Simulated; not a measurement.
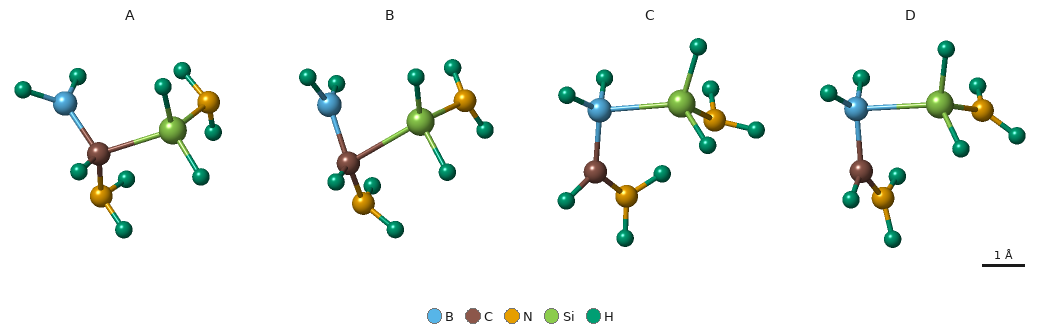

4 geometries from one relaxation of CH9BN2Si (coarse preliminary run), in shuffled order. A ball-and-stick model, seen face on.

The start comes from a force field.

Theory: RKS PBE-D4/def2-SVP. Settings: force threshold 0.03 eV/Å; at most 200 steps.

### Put them in the order of the run, from the start to the converged end.

A, B, D, C. They are steps 0, 7, 15, 30, at +1.301 eV, +0.463 eV, +0.141 eV relative to the last. The atom that moves furthest after the best rigid fit is an H atom (1.27 Å). Largest moves by element: H 1.27 Å, C 0.79 Å, Si 0.70 Å, B 0.69 Å, N 0.59 Å. Some distances before and after: C–Si 1.952 → 2.794 Å, B–Si 2.866 → 2.028 Å, C–N 1.472 → 1.327 Å, H–Si 1.430 → 1.515 Å. New bonds form: B–Si (2.87 → 2.03 Å). Bonds break: C–Si (1.95 → 2.79 Å). Among the angles between lasting bonds that change: C–N–H 105.6° → 121.4°, B–C–N 110.4° → 125.5°, H–N–H 106.5° → 119.4°. After 28 accepted moves (30 points after the start) the energy has fallen by 1.301 eV. Largest force component: 2.1 eV/Å at the start, 0.014 eV/Å at the end. The line search rejected the trial steps at points 18, 24 of the run, counted from 0. The run took 47 s on 4 threads of Arm Neoverse V1, with other jobs on the host.
